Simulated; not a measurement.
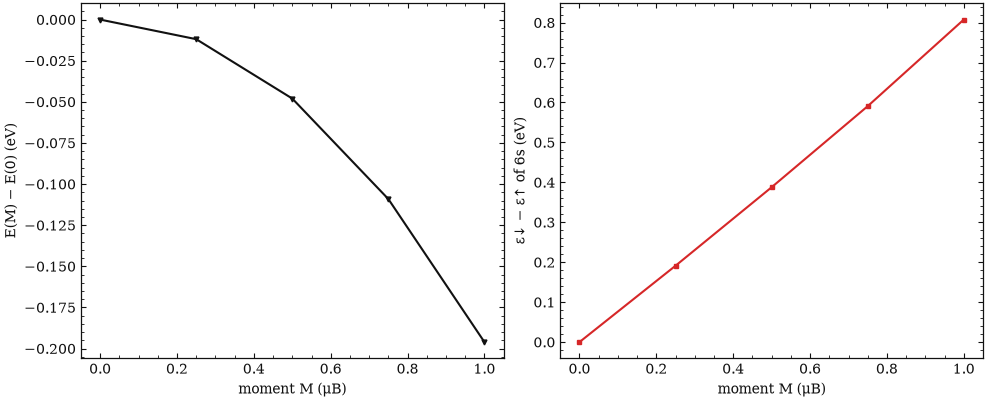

For Yb⁺ in [Xe] 4f14 6s1, the spin moment of the 6s shell is fixed at a series of values. Computed with the in-house radial solver: scalar-relativistic Kohn-Sham, LDA (Slater exchange, Perdew-Wang correlation), spin-polarised, spherical densities, point nucleus. The plot shows the energy and the exchange splitting.

> Describe both curves.

The energy falls with the moment, to −0.196 eV at M = 1 μB, the largest moment run; with one electron or hole in the shell the exact energy would hardly depend on M, so most of the fall is the functional's fractional-spin error. A fit E = −I M²/4 gives an exchange integral I of about 0.78 eV, and the exchange splitting grows nearly in proportion to M, to 0.808 eV (0.81 eV per μB).

Timing: 5 timed runs behind this took 0.44 to 0.46 s of wall time each (median 0.46 s), on one thread (processor not recorded).
